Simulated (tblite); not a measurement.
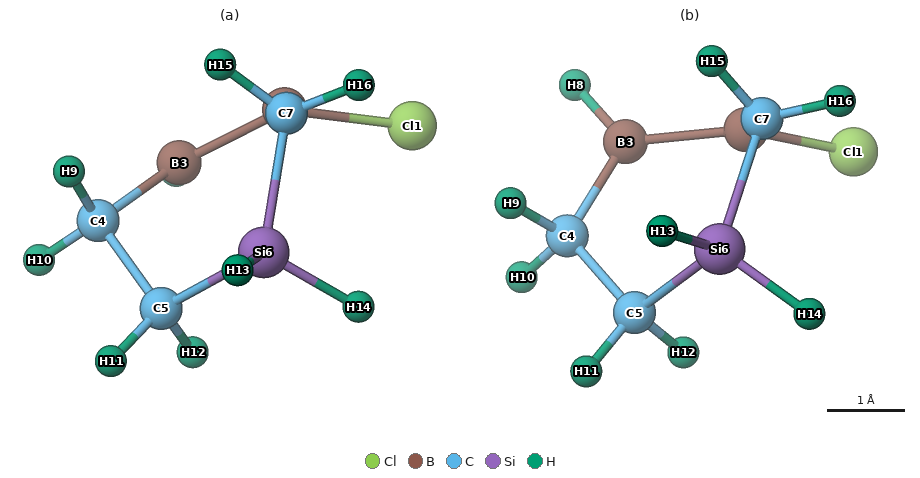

The structure of C3H9B2ClSi before (left) and after (right) a relaxation, at one scale.

A ball-and-stick model, seen from a free direction.

Computed with GFN2-xTB geometry optimisation, gas phase in tblite. 

Q: Describe what moved and what it gained.

A: An H atom moves most after the best rigid fit: 1.53 Å. By element the largest moves are H 1.53 Å, Cl 0.50 Å, B 0.34 Å, C 0.30 Å, Si 0.17 Å. Among the contacts that change: B–Cl 1.862 → 1.730 Å, C–Si 1.882 → 1.925 Å, B–B 1.677 → 1.647 Å, C–Si 1.876 → 1.907 Å. Bond angles that change, for instance: B–C–C 103.8° → 115.9°, B–B–H 117.3° → 129.0°, H–C–H 115.1° → 104.5°. Among other motions, torsion angles change about C–Si by about 25°, C–Si by about 20°. After 117 geometry steps the energy has fallen by 0.772 eV.

Timing: the GFN2-xTB geometry optimisation behind this (16 atoms in its input) took 1.5 s (wall time) on one thread of Arm Neoverse N1, with a peak memory of 0.18 GiB. The host was shared with other jobs, which can slow a run.
